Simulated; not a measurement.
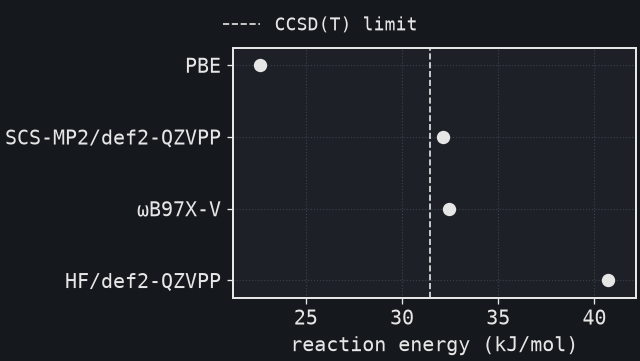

Electronic reaction energy of BSiNH₅SOF (O[SiH](F)NBS) + H₂S (S) → BH₃S₂ (SBS) + SiNH₄OF (N[SiH](O)F) (SMILES in brackets) at several levels (functionals in def2-TZVPP unless a basis is named), isolated molecules at PBE0-D4 triple-zeta geometries, minima by their frequencies, no zero-point or thermal terms. The line is frozen-core CCSD(T) at the basis limit (MP2 extrapolated from triple and quadruple zeta, plus CCSD(T) less MP2 in a smaller set). No dispersion term is added to PBE. The distance of SCS-MP2/def2-QZVPP to the limit includes basis error.

Question: What range do the values span, the line included?

Answer: From 22.6 kJ/mol (PBE) to 40.7 kJ/mol (HF/def2-QZVPP).

Question: Give the values.

Answer:
| level | kJ/mol | less CCSD(T) limit |
| --- | --- | --- |
| PBE | 22.6 | −8.8 |
| SCS-MP2/def2-QZVPP | 32.2 | 0.7 |
| ωB97X-V | 32.5 | 1.0 |
| HF/def2-QZVPP | 40.7 | 9.3 |
| CCSD(T) limit | 31.4 | 0.0 |

Caveats: one conformer of each flexible molecule.
